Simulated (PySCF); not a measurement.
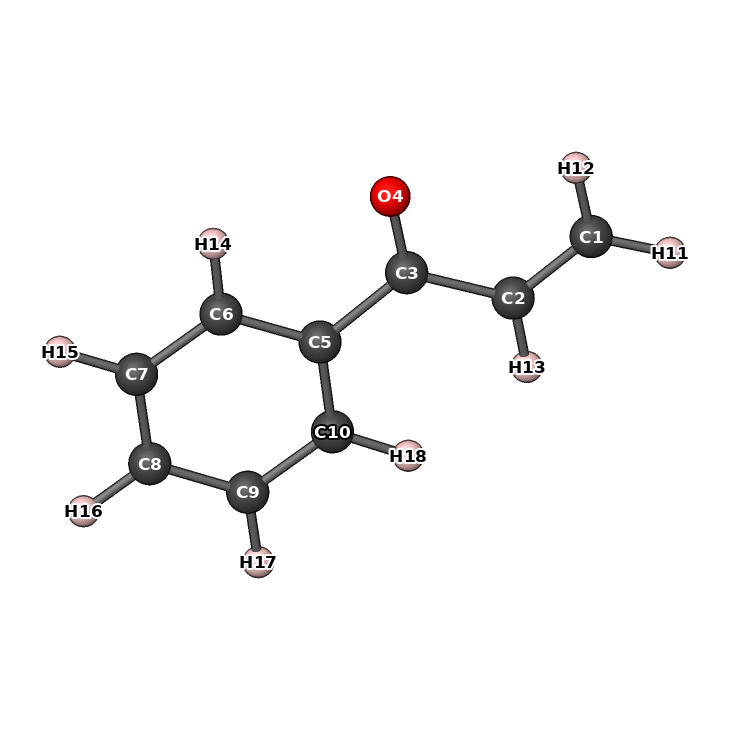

The questions are on Mulliken charges. Computed geometry: PBE0-D3(BJ)/def2-SVP optimisation. No frequency run is at hand to confirm it as a minimum. Properties computed with PBE0/pcSseg-1 in acetone (IEF-PCM) (PySCF 2.14.0).

List the Mulliken charges.

| atom | value (e) |
| --- | --- |
| C1 | −0.07 |
| C2 | −0.33 |
| C3 | 0.43 |
| O4 | −0.42 |
| C5 | −0.36 |
| C6 | 0.02 |
| C7 | −0.08 |
| C8 | −0.07 |
| C9 | −0.09 |
| C10 | −0.03 |
| H11 | 0.15 |
| H12 | 0.14 |
| H13 | 0.14 |
| H14 | 0.09 |
| H15 | 0.12 |
| H16 | 0.12 |
| H17 | 0.12 |
| H18 | 0.12 |

Mulliken values depend strongly on the basis set and can even reverse the polarity of a bond.

The PBE0/pcSseg-1 NMR shielding run behind this (18 atoms in its input) needed 48 s on one thread (processor not recorded).
